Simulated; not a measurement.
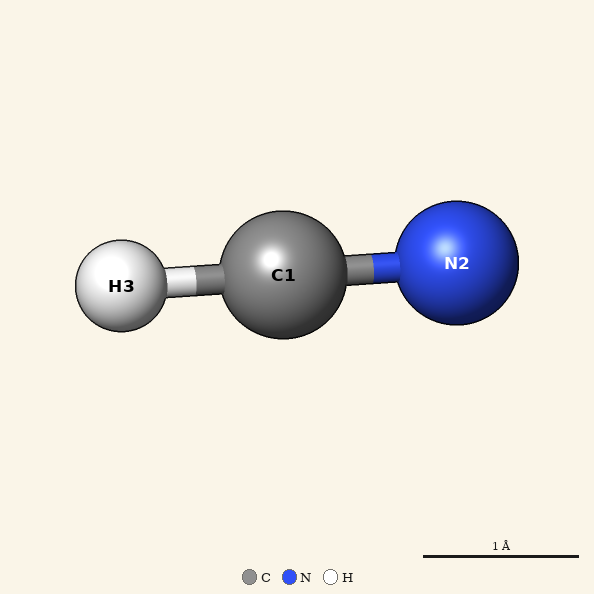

The computed structure is the end point of a PBE0-D4/def2-TZVP optimisation. No frequency run is at hand to confirm it as a minimum.

Q: How are the neighbours of atom 1 arranged?

A: C1 has 2 neighbours (N2 at 1.15, H3 at 1.07 Å); the arrangement is linear.

The PBE0-D4/def2-TZVP relaxation behind this (3 atoms in its input) needed 1.1 s on 2 threads of Arm Neoverse V1. The host was shared with other jobs. The program was a development build.
